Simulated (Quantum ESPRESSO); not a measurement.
# Pt (Fm-3m): coupling and resistivity with EPW, part 4 of 5

Wanted: λ, Tc and ρ(T) of Pt (Fm-3m) from Quantum ESPRESSO and EPW.

Quantum ESPRESSO 7.5; DFT PBE, scalar-relativistic, plane waves, PseudoDojo 0.4.1 norm-conserving pseudopotentials.

So far, coupling constant λ: step 8 (coupling and Tc: fine k 20×20×20, q 10×10×10, width 0.15 …) 0.590. Also resistivity at 300 K (μΩ cm): step 9 (resistivity: fine k 24×24×24, q 12×12×12, adaptive width …) 6.56.

**10. Resistivity, input with a fault, fine q mesh 16×16×16, fine mesh 16×16×16**

Another input is tried.

bad.in reads:

```
--
&inputepw
   prefix = 'x'
   outdir = './tmp'
   dvscf_dir = './save'
   elph = .true.
   etf_mem = 1
   nbndsub = 9
   bands_skipped = 'exclude_bands = 1-4'
   use_ws = .true.
   vme = 'wannier'
   asr_typ = 'crystal'
   nk1 = 8
   nk2 = 8
   nk3 = 8
   nq1 = 4
   nq2 = 4
   nq3 = 4
   amass(1) = 195.084
   epwwrite = .false.
   epwread = .true.
   wannierize = .false.
   nkf1 = 16
   nkf2 = 16
   nkf3 = 16
   nqf1 = 16
   nqf2 = 16
   nqf3 = 16
   mp_mesh_k = .true.
   scattering = .true.
   iterative_bte = .true.
   epmatkqread = .false.
   assume_metal = .true.
   int_mob = .false.
   carrier = .false.
   ngaussw = -99
   mob_maxiter = 200
   broyden_beta = 0.7
   fsthick = 0.05
   degaussw = 0.0
   nstemp = 6
   temps = 150 200 273 300 400 500
   restart = .false.
   selecqread = .false.
/
```

Started as:

```console
$ OMP_NUM_THREADS=1 mpirun -n 8 epw.x -nk 8 -in bad.in > bad.out
```

Output:

```text
[the first part of the log is left out]
     =============================================================================================
     Start solving iterative Boltzmann Transport Equation
     =============================================================================================
     Iteration number:         1
     =============================================================================================
       Temp     Fermi        DOS        Population SR                 Conductivity
        [K]      [eV]    [states/Ry] [carriers per cell]               [Ohm.cm]^-1
     =============================================================================================
      150.000  22.5107   0.48972E+01   0.00000E+00    0.522530E+06    0.193986E-12   -0.193986E-12
                                       0.32863E-13   -0.387973E-12    0.522530E+06   -0.130941E-11
                                      -0.39968E-14   -0.969932E-13   -0.137730E-10    0.522530E+06
      200.000  22.5127   0.69540E+00  -0.35527E-14    0.395145E+06    0.387973E-12    0.824442E-12
                                       0.17764E-13   -0.775946E-12    0.395145E+06   -0.446169E-11
                                       0.13323E-13    0.387973E-12   -0.756547E-11    0.395145E+06
      273.000  22.5147   0.10011E+00   0.17764E-14    0.280784E+06    0.387973E-12    0.101843E-11
                                      -0.40856E-13    0.387973E-12    0.280784E+06    0.193986E-12
                                      -0.29310E-13    0.969932E-13   -0.601358E-11    0.280784E+06
      300.000  22.5153   0.57004E-01   0.00000E+00    0.249729E+06   -0.775946E-12   -0.533463E-12
                                       0.35527E-14    0.000000E+00    0.249729E+06    0.290980E-11
                                       0.71054E-14    0.387973E-12    0.135791E-11    0.249729E+06
      400.000  22.5171   0.89422E-02  -0.17764E-14    0.167562E+06   -0.387973E-12   -0.436470E-12
                                      -0.35527E-14   -0.581959E-12    0.167562E+06   -0.237633E-11
                                      -0.11102E-13    0.193986E-12   -0.872939E-12    0.167562E+06
      500.000  22.5189   0.14413E-02  -0.17764E-14    0.118671E+06   -0.581959E-12   -0.387973E-12
                                      -0.62172E-14   -0.193986E-12    0.118671E+06    0.145490E-12
                                       0.75495E-14   -0.290980E-12    0.198836E-11    0.118671E+06
                                                      0.522530E+06    Max error
     [...]
     Iteration number:        23
     =============================================================================================
       Temp     Fermi        DOS        Population SR                 Conductivity
        [K]      [eV]    [states/Ry] [carriers per cell]               [Ohm.cm]^-1
     =============================================================================================
      150.000  22.5107   0.48972E+01  -0.17764E-14    0.528345E+06   -0.581959E-12   -0.533463E-12
                                       0.21316E-13    0.969932E-12    0.528345E+06    0.809893E-11
                                      -0.67502E-13   -0.969932E-13   -0.271581E-11    0.528345E+06
      200.000  22.5127   0.69540E+00  -0.35527E-14    0.399377E+06   -0.349176E-11    0.242483E-11
                                       0.37303E-13   -0.775946E-12    0.399377E+06    0.766247E-11
                                      -0.31974E-13   -0.484966E-12   -0.242483E-11    0.399377E+06
      273.000  22.5147   0.10011E+00   0.17764E-14    0.283786E+06    0.116392E-11   -0.290980E-12
                                       0.53291E-14    0.000000E+00    0.283786E+06   -0.349176E-11
                                      -0.57732E-13   -0.969932E-13    0.174588E-11    0.283786E+06
      300.000  22.5153   0.57004E-01   0.00000E+00    0.252390E+06   -0.387973E-12   -0.135791E-11
                                       0.19540E-13   -0.775946E-12    0.252390E+06    0.000000E+00
                                      -0.79936E-14    0.193986E-12    0.775946E-12    0.252390E+06
      400.000  22.5171   0.89422E-02   0.17764E-14    0.169296E+06    0.193986E-12    0.969932E-13
                                      -0.17764E-13    0.000000E+00    0.169296E+06   -0.276431E-11
                                       0.39968E-14   -0.678953E-12   -0.203686E-11    0.169296E+06
      500.000  22.5189   0.14413E-02   0.00000E+00    0.119876E+06    0.193986E-12   -0.969932E-13
                                      -0.88818E-15    0.000000E+00    0.119876E+06   -0.339476E-12
                                       0.66613E-14   -0.484966E-13    0.533463E-12    0.119876E+06
                                                      0.756525E-06    Max error
```

The job ended after 5.9 min (8 MPI ranks of Arm Neoverse N1, shared host; 47 min of CPU time).

This step gave:

```
iterations           : 23
resistivity at 300 K : 3.962 μΩ cm
```

Resistivity, by row:

| T (K) | rho_xx (μΩ cm) | rho_yy | rho_zz | relaxation-time approximation, mean of the axes (μΩ cm) |
| --- | --- | --- | --- | --- |
| 150 | 1.893 | 1.893 | 1.893 | 1.822 |
| 200 | 2.504 | 2.504 | 2.504 | 2.416 |
| 273 | 3.524 | 3.524 | 3.524 | 3.408 |
| 300 | 3.962 | 3.962 | 3.962 | 3.834 |
| 400 | 5.907 | 5.907 | 5.907 | 5.722 |
| 500 | 8.342 | 8.342 | 8.342 | 8.088 |

This input has a window narrower than the thermal spread, and its ρ(300 K) = 3.96 μΩ cm is no result.

**11. Resistivity: fine k 32×32×32, q 16×16×16, adaptive width, window 0.32 eV**

At these temperatures only states within a few k_B T of the Fermi level carry current, so the mesh must be dense; it is refined.

bte-2.in, as its differences from bad.in of step 10:

```diff
@@ -22,5 +22,5 @@
    wannierize = .false.
-   nkf1 = 16
-   nkf2 = 16
-   nkf3 = 16
+   nkf1 = 32
+   nkf2 = 32
+   nkf3 = 32
    nqf1 = 16
@@ -38,3 +38,3 @@
    broyden_beta = 0.7
-   fsthick = 0.05
+   fsthick = 0.32
    degaussw = 0.0
```

Started as:

```console
$ OMP_NUM_THREADS=1 mpirun -n 8 epw.x -nk 8 -in bte-2.in > bte-2.out
```

Output:

```text
[the first part of the log is left out]
     =============================================================================================
     Start solving iterative Boltzmann Transport Equation
     =============================================================================================
     Iteration number:         1
     =============================================================================================
       Temp     Fermi        DOS        Population SR                 Conductivity
        [K]      [eV]    [states/Ry] [carriers per cell]               [Ohm.cm]^-1
     =============================================================================================
      150.000  22.5275   0.72603E+01  -0.17764E-14    0.227669E+06    0.388731E-12   -0.447836E-12
                                       0.62624E-14    0.339476E-12    0.227669E+06   -0.190236E-11
                                       0.18041E-14    0.522096E-12   -0.447499E-12    0.227669E+06
      200.000  22.5273   0.71056E+01  -0.17764E-14    0.168755E+06   -0.492544E-13   -0.583475E-13
                                      -0.69215E-15   -0.193986E-12    0.168755E+06   -0.589916E-12
                                       0.46352E-14   -0.155341E-12   -0.136113E-11    0.168755E+06
      273.000  22.5275   0.72268E+01   0.00000E+00    0.122805E+06    0.145490E-12   -0.103813E-12
                                      -0.21858E-15    0.121242E-12    0.122805E+06   -0.568320E-14
                                      -0.44964E-14   -0.757760E-14   -0.199078E-12    0.122805E+06
      300.000  22.5277   0.74079E+01   0.44409E-15    0.111473E+06    0.242483E-13    0.260669E-12
                                      -0.17694E-14    0.477389E-13    0.111473E+06   -0.434575E-12
                                      -0.25535E-14    0.174285E-13   -0.150392E-12    0.111473E+06
      400.000  22.5287   0.10143E+02   0.11102E-15    0.826777E+05    0.363725E-13    0.447078E-13
                                       0.14103E-14    0.000000E+00    0.826777E+05    0.497280E-12
                                       0.74940E-15   -0.644096E-13    0.372699E-12    0.826777E+05
      500.000  22.5301   0.19418E+02  -0.11102E-15    0.654970E+05    0.484966E-13   -0.265216E-13
                                       0.14676E-14   -0.731238E-13    0.654970E+05    0.194555E-12
                                       0.10270E-14   -0.750182E-13    0.286504E-12    0.654970E+05
                                                      0.227669E+06    Max error
     [...]
     Iteration number:        25
     =============================================================================================
       Temp     Fermi        DOS        Population SR                 Conductivity
        [K]      [eV]    [states/Ry] [carriers per cell]               [Ohm.cm]^-1
     =============================================================================================
      150.000  22.5275   0.72603E+01  -0.26645E-14    0.230555E+06   -0.193986E-12   -0.108360E-12
                                      -0.27270E-14    0.242483E-12    0.230555E+06    0.617953E-12
                                      -0.18763E-13   -0.496333E-12    0.178649E-11    0.230555E+06
      200.000  22.5273   0.71056E+01  -0.44409E-15    0.170956E+06    0.000000E+00    0.184893E-12
                                       0.13357E-14    0.000000E+00    0.170956E+06   -0.735406E-12
                                      -0.66613E-14    0.879001E-13    0.336469E-12    0.170956E+06
      273.000  22.5275   0.72268E+01   0.00000E+00    0.124480E+06   -0.218235E-12   -0.303104E-13
                                       0.50064E-14   -0.484966E-13    0.124480E+06    0.911206E-12
                                       0.49682E-14    0.909312E-13   -0.249208E-12    0.124480E+06
      300.000  22.5277   0.74079E+01   0.00000E+00    0.113018E+06   -0.477389E-13    0.181862E-13
                                       0.30601E-14    0.727449E-13    0.113018E+06    0.462423E-12
                                       0.49960E-14   -0.530432E-14   -0.313926E-12    0.113018E+06
      400.000  22.5287   0.10143E+02   0.11102E-15    0.838383E+05    0.120484E-12    0.932044E-13
                                      -0.53516E-15   -0.613785E-13    0.838383E+05   -0.158940E-12
                                       0.83267E-16    0.833536E-14   -0.601945E-13    0.838383E+05
      500.000  22.5301   0.19418E+02  -0.11102E-15    0.664187E+05    0.242483E-13    0.212173E-13
                                      -0.35388E-15   -0.363725E-13    0.664187E+05   -0.135639E-12
                                       0.16931E-14    0.219750E-13   -0.114422E-12    0.664187E+05
                                                      0.651678E-06    Max error
```

The job ended after 13 min (8 MPI ranks).

Numbers from this step:

| Property | Result |
| --- | --- |
| iterations | 25 |
| resistivity at 300 K | 8.848 μΩ cm |

Resistivity, by row:

| T (K) | rho_xx (μΩ cm) | rho_yy | rho_zz | relaxation-time approximation, mean of the axes (μΩ cm) |
| --- | --- | --- | --- | --- |
| 150 | 4.337 | 4.337 | 4.337 | 4.2 |
| 200 | 5.849 | 5.849 | 5.849 | 5.661 |
| 273 | 8.033 | 8.033 | 8.033 | 7.775 |
| 300 | 8.848 | 8.848 | 8.848 | 8.566 |
| 400 | 11.93 | 11.93 | 11.93 | 11.56 |
| 500 | 15.06 | 15.06 | 15.06 | 14.61 |

ρ(300 K) = 8.85 μΩ cm, against 6.56 before (+35 %); the relaxation-time start gave 8.57. The largest adaptive width printed is 0.56 eV, against a window of 0.32 eV outside which no state is counted.

**12. Coupling and Tc: fine k 32×32×32, q 16×16×16, width 0.1 eV, window 0.41 eV**

The sum is repeated with other meshes, delta width and window to test it.

a2f-2.in reads:

```
--
&inputepw
   prefix = 'x'
   outdir = './tmp'
   dvscf_dir = './save'
   elph = .true.
   etf_mem = 1
   nbndsub = 9
   bands_skipped = 'exclude_bands = 1-4'
   use_ws = .true.
   vme = 'wannier'
   asr_typ = 'crystal'
   nk1 = 8
   nk2 = 8
   nk3 = 8
   nq1 = 4
   nq2 = 4
   nq3 = 4
   amass(1) = 195.084
   epwwrite = .false.
   epwread = .true.
   wannierize = .false.
   nkf1 = 32
   nkf2 = 32
   nkf3 = 32
   nqf1 = 16
   nqf2 = 16
   nqf3 = 16
   mp_mesh_k = .true.
   ephwrite = .true.
   eliashberg = .true.
   liso = .true.
   limag = .true.
   tc_linear = .true.
   tc_linear_solver = 'lapack'
   fsthick = 0.41
   degaussw = 0.1
   degaussq = 0.5
   nqstep = 500
   muc = 0.13
   wscut = 0.3
   nsiter = 500
   nstemp = 7
   temps = 0.5 1.0 2.0 4.0 8.0 16.0 32.0
/
```

Started as:

```console
$ OMP_NUM_THREADS=1 mpirun -n 8 epw.x -nk 8 -in a2f-2.in > a2f-2.out
```

Output:

```text
[the first part of the log is left out]
            Electron smearing (eV) =    0.100000000000000D+00
                 Fermi window (eV) =    0.410000000000000D+00
     Finish writing .ephmat files
     ===================================================================
     Memory usage:  VmHWM =        48Mb
                   VmPeak =       524Mb
     ===================================================================
     Finish writing dos file x.dos
     Finish writing phdos files x.phdos and x.phdos_proj
     ===================================================================
     Solve isotropic Eliashberg equations
     ===================================================================
     Finish reading freq file
                  Fermi level (eV) =     2.2526120187E+01
     DOS(states/spin/eV/Unit Cell) =     1.0975046897E+00
            Electron smearing (eV) =     1.0000000000E-01
                 Fermi window (eV) =     4.1000000000E-01
     Nr irreducible k-points within the Fermi shell =       526 out of       897
           4 bands within the Fermi window
     Finish reading egnv file
     Max nr of q-points =      2602
     Finish reading ikmap files
     Start reading .ephmat files
     Finish reading .ephmat files
     a2f file is not found to estimate initial gap: calculating a2f files
     Finish reading a2f file
     Electron-phonon coupling strength =    0.6134963
     Estimated Tc using McMillan expression =   1.7799 K for muc =   0.1300
     Estimated Tc using Allen-Dynes modified McMillan expression =   1.8298 K
     Estimated Tc using SISSO machine learning model =   1.7732 K
     Estimated w_log =   8.7891 meV
     Estimated BCS superconducting gap using McMillan Tc =   0.2700 meV
     WARNING WARNING WARNING
     The code may crash since tempsmax =   32.000 K is larger than McMillan Tc =     1.780 K
     Start: Solving (isotropic) linearized Eliashberg equation with solver = lapack
     For the first Temp.    0.50  K
       Total number of frequency points nsiw(     1) =   1108
       Cutoff frequency wscut =     0.3001
     Superconducting transition temp. Tc is the one which has Max. eigenvalue close to 1
      -----------------------------------------------------------------
             Temp.       Max.         nsiw     wscut    Nr. of iters
             (K)       eigenvalue    (itemp)   (eV)      to Converge
      -----------------------------------------------------------------
             0.50      1.7476438     1108      0.3001        1
             1.00      1.4262129      554      0.3002        1
             2.00      1.1100384      277      0.3005        1
             4.00      0.8025990      139      0.3021        1
             8.00      0.5108991       69      0.3010        1
            16.00      0.2574367       35      0.3075        1
            32.00      0.0859857       17      0.3032        1
      -----------------------------------------------------------------
     Finish: Solving (isotropic) linearized Eliashberg equation
```

Wall time 18 min (8 MPI ranks).

Numbers from this step:

```
coupling constant λ                  : 0.6135
log mean phonon energy ħω_log        : 8.789 meV
density of states at the Fermi level : 1.098 states/eV a spin and cell
Fermi level on the fine mesh         : 22.53 eV
```

The a2F has structure finer than the step of the table below, so its rows give means over 2 meV, whole bins alone (the curve runs from 0.051 to 25.2 meV). Peaks (meV: height): 11.4: 0.435, 19.9: 0.159.

Table of a2F by phonon energy; means over each step:

| phonon energy (meV) | a2F |
| --- | --- |
| 2 | 0.0204 |
| 4 | 0.0569 |
| 6 | 0.106 |
| 8 | 0.165 |
| 10 | 0.267 |
| 12 | 0.359 |
| 14 | 0.202 |
| 16 | 0.132 |
| 18 | 0.0639 |
| 20 | 0.140 |
| 22 | 0.0432 |
| 24 | 5.9e-4 |

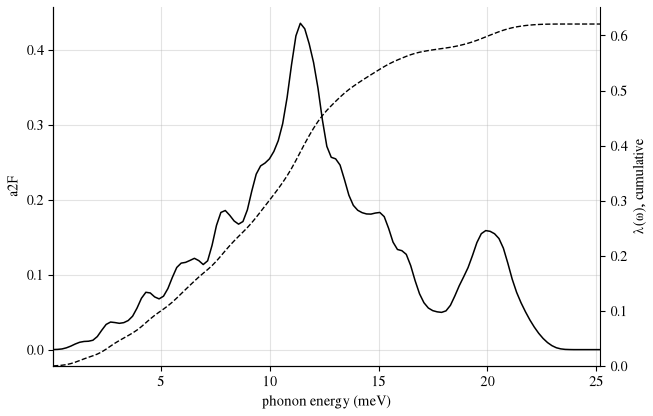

A2F against phonon energy. The dashed line is the running λ.

Tc lies where the eigenvalue is 1; mu* = 0.13. Eigenvalue against temperature:

| T (K) | largest eigenvalue of the linearised gap equation |
| --- | --- |
| 0.5 | 1.748 |
| 1 | 1.426 |
| 2 | 1.11 |
| 4 | 0.8026 |
| 8 | 0.5109 |
| 16 | 0.2574 |
| 32 | 0.08599 |

λ = 0.613 and ħω_log = 8.79 meV, against 0.590 and 8.87 with fine k 20×20×20, q 10×10×10, width 0.15 eV (+4 % in λ). The eigenvalue passes 1 near 2.6 K.

(Continued in part 5 of 5.)

[The logs of pw.x and epw.x are selected lines.]

[Logs are printed without paths, hosts, clocks, repeated set-up lines and the standing remarks that a program may print on its own settings, such as how far it seeks lower states.]

[Hosts, paths, dates, database ids (printed as entryN), source tags and the programs' standing remarks are cut or masked in the printed files.]
